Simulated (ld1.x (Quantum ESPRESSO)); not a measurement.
# Run report: Ru, pseudopotential generation

Ruthenium (Ru, Z = 44), core [Kr], reference valence 4d7.5 5s0.5 5p0, valence charge 8. Level asked for: ultrasoft potential, LDA (PZ), scalar-relativistic, made with ld1.x (Quantum ESPRESSO) 7.5.

### Input file
```
 &input
   title='Ru', zed=44., rel=1, dft='PZ', iswitch=3,
   config='[Kr] 4d7.5 5s0.5 5p0',
   nld=3, rlderiv=3.95, eminld=-2.0, emaxld=5.0, deld=0.02
 /
 &inputp
   pseudotype=3, tm=.true., lloc=-1, rcloc=2.35,
   nlcc=.true., rcore=1.15,
   which_augfun='PSQ', rmatch_augfun=1.55,
   file_pseudopw='Ru.UPF', file_wfcaegen='ae.wfc', file_wfcncgen='nc.wfc', file_beta='beta', file_chi='chi', file_wfcusgen='us.wfc'
 /
6
5S  1  0   0.50   0.00  2.40  2.55  0.0
5S  1  0   0.00   2.10  2.40  2.55  0.0
5P  2  1   0.00   0.00  2.60  3.65  0.0
5P  2  1   0.00   2.40  2.60  3.65  0.0
4D  3  2   7.50   0.00  2.00  2.40  0.0
4D  3  2   0.00   0.40  2.00  2.40  0.0
 &test
   configts(1)='4d7.5 5s0.5 5p0'
 /
```

Hardware: 1 CPU thread, shared host.

Launched with:
```bash
ld1.x < Ru.in > Ru.out
```

### Output
```
     Program LD1 v.7.5
     --------------------------- All-electron run ----------------------------

     Ru
     scalar relativistic calculation

     atomic number is 44.00
     dft =PZ   lsd =0 sic =0 latt =0  beta=0.20 tr2=1.0E-14
     Exchange-correlation= PZ
                           (   1   1   0   0   0   0   0)
     mesh =1233 r(mesh) = 101.06970 a.u. xmin = -7.00 dx = 0.01250
     1 Ry =  13.60569312 eV, c = 137.03599908

     n l     nl                  e(Ry)          e(Ha)          e(eV)
     1 0     1S 1( 2.00)     -1610.1440      -805.0720    -21907.1249
     2 0     2S 1( 2.00)      -231.4680      -115.7340     -3149.2828
     2 1     2P 1( 6.00)      -207.4428      -103.7214     -2822.4029
     3 0     3S 1( 2.00)       -40.6308       -20.3154      -552.8104
     3 1     3P 1( 6.00)       -32.7357       -16.3679      -445.3920
     4 0     4S 1( 2.00)        -5.5128        -2.7564       -75.0050
     4 1     4P 1( 6.00)        -3.3184        -1.6592       -45.1491
     3 2     3D 1(10.00)       -19.9896        -9.9948      -271.9717
     4 2     4D 1( 7.50)        -0.3190        -0.1595        -4.3398
     5 0     5S 1( 0.50)        -0.3005        -0.1502        -4.0885
     5 1     5P 1( 0.00)        -0.0598        -0.0299        -0.8141

     final scf error:  4.7E-15 reached in  29 iterations

     Etot =   -9052.574263 Ry,   -4526.287131 Ha, -123166.547392 eV

     Ekin =    9358.601378 Ry,    4679.300689 Ha,  127330.258410 eV
     Encl =  -21850.972967 Ry,  -10925.486483 Ha, -297297.632626 eV
     Eh   =    3697.630046 Ry,    1848.815023 Ha,   50308.819691 eV
     Exc  =    -257.832720 Ry,    -128.916360 Ha,   -3507.992867 eV

     normalization and overlap integrals

     s(1S/1S) =  1.000000  <r> =   0.0335  <r2> =    0.0015  r(max) =   0.0216
     s(2S/2S) =  1.000000  <r> =   0.1458  <r2> =    0.0251  r(max) =   0.1229
     s(2P/2P) =  1.000000  <r> =   0.1270  <r2> =    0.0197  r(max) =   0.0981
     s(3S/3S) =  1.000000  <r> =   0.4035  <r2> =    0.1864  r(max) =   0.3600
     s(3P/3P) =  1.000000  <r> =   0.4036  <r2> =    0.1894  r(max) =   0.3555
     s(4S/4S) =  1.000000  <r> =   1.0188  <r2> =    1.1784  r(max) =   0.9078
     s(4P/4P) =  1.000000  <r> =   1.1303  <r2> =    1.4691  r(max) =   0.9785
     s(3D/3D) =  1.000000  <r> =   0.3844  <r2> =    0.1770  r(max) =   0.3022
     s(4D/4D) =  1.000000  <r> =   1.7618  <r2> =    3.9510  r(max) =   1.2255
     s(5S/5S) =  1.000000  <r> =   3.4209  <r2> =   13.5613  r(max) =   2.7616
     s(5P/5P) =  1.000000  <r> =   5.3225  <r2> =   34.1563  r(max) =   4.0181

     ------------------------ End of All-electron run ------------------------

     --------------------- Generating US pseudopotential ---------------------

      Generating local potential from pseudized AE potential:
      Matching radius rcloc =   2.3500

      Local pseudo, rcloc= 2.377 Estimated cut-off energy=     4.42 Ry

      Computing core charge for nlcc:

       r > 1.15 : true rho core
       r < 1.15 : rho core = a sin(br)/r    a=  10.98  b=   2.12

      Integrated core pseudo-charge :   9.39
      Wfc-us  5S rcutus= 2.562  Estimated cut-off energy=     6.59 Ry
      Wfc-us  5S rcutus= 2.562  Estimated cut-off energy=    11.12 Ry
      Wfc-us  5P rcutus= 3.636  Estimated cut-off energy=     5.59 Ry
      Wfc-us  5P rcutus= 3.636  Estimated cut-off energy=    12.39 Ry
      Wfc-us  4D rcutus= 2.377  Estimated cut-off energy=    20.67 Ry
      Wfc-us  4D rcutus= 2.377  Estimated cut-off energy=    32.01 Ry

     Q pseudized with Bessel functions
     Expected ecutrho=     172.9039 due to l1=  2   l2=  2

 %%%%%%%%%%%%%%%%%%%%%%%%%%%%%%%%%%%%%%%%%%%%%%%%%%%%%%%%%%%%%%%%%%%%%%%%%%%%%%
     Error in routine chargeps (1):
     negative rho
 %%%%%%%%%%%%%%%%%%%%%%%%%%%%%%%%%%%%%%%%%%%%%%%%%%%%%%%%%%%%%%%%%%%%%%%%%%%%%%

     stopping ...
```

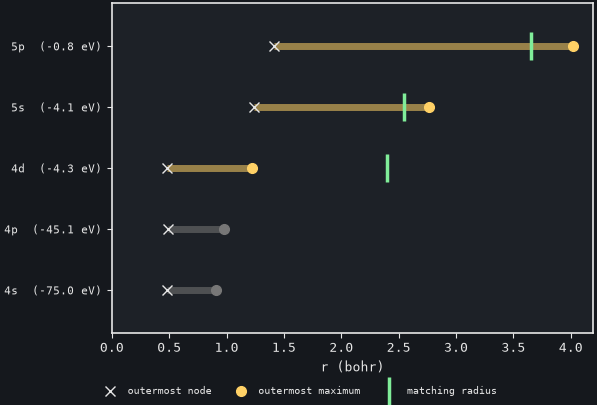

Outer shells of the all-electron reference atom: each bar runs from the outermost node (or the nucleus) to the outermost maximum of u(r); the tick is the radius chosen for the pseudo-wave. Shells without a tick have no pseudo-wave of their own. Levels, nodes and maxima are from ld1.x, scalar-relativistic.

- Radii against the shells: 4d: 2.40 bohr, outside the maximum; 5s: 2.55 bohr, between node and maximum; 5p: 3.65 bohr, between node and maximum.

### Outcome

- outcome: ended with an error

### Diagnosis

The generator stopped with the message “chargeps: negative rho”. In words: the spherical valence density built from the smooth waves and the augmentation charge turned negative at some radius.

Timing: the calculation behind this lasted 0.12 s of wall time on one thread (processor not recorded).
